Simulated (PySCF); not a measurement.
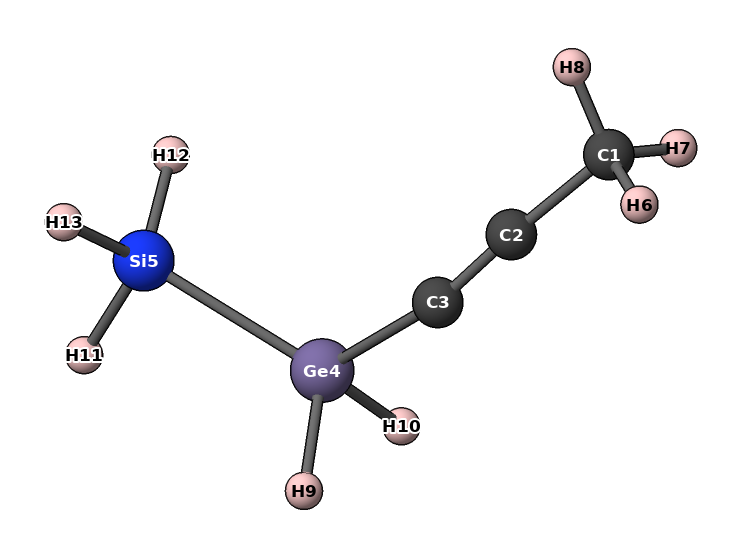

The questions are on isotropic NMR shieldings of the H atoms. Geometry: a distorted geometry made from a computed GFN2-xTB structure, not a minimum. Method: GIAO PBE0/pcSseg-1 NMR shielding, non-relativistic, gas phase (PySCF 2.14.0).

Which H atom is the most shielded (lowest chemical shift)?

H8 (30.36 ppm).

Which H atom is the least shielded (highest chemical shift)?

H10 (26.02 ppm).

How wide is the range of H shifts?

4.34 ppm.

List the isotropic NMR shieldings of the H atoms.

| atom | σ (ppm) |
| --- | --- |
| H6 | 28.89 |
| H7 | 30.15 |
| H8 | 30.36 |
| H9 | 27.09 |
| H10 | 26.02 |
| H11 | 28.53 |
| H12 | 28.44 |
| H13 | 28.16 |

The PBE0/pcSseg-1 NMR shielding run behind this (13 atoms in its input) took 15 s on one thread (processor not recorded).
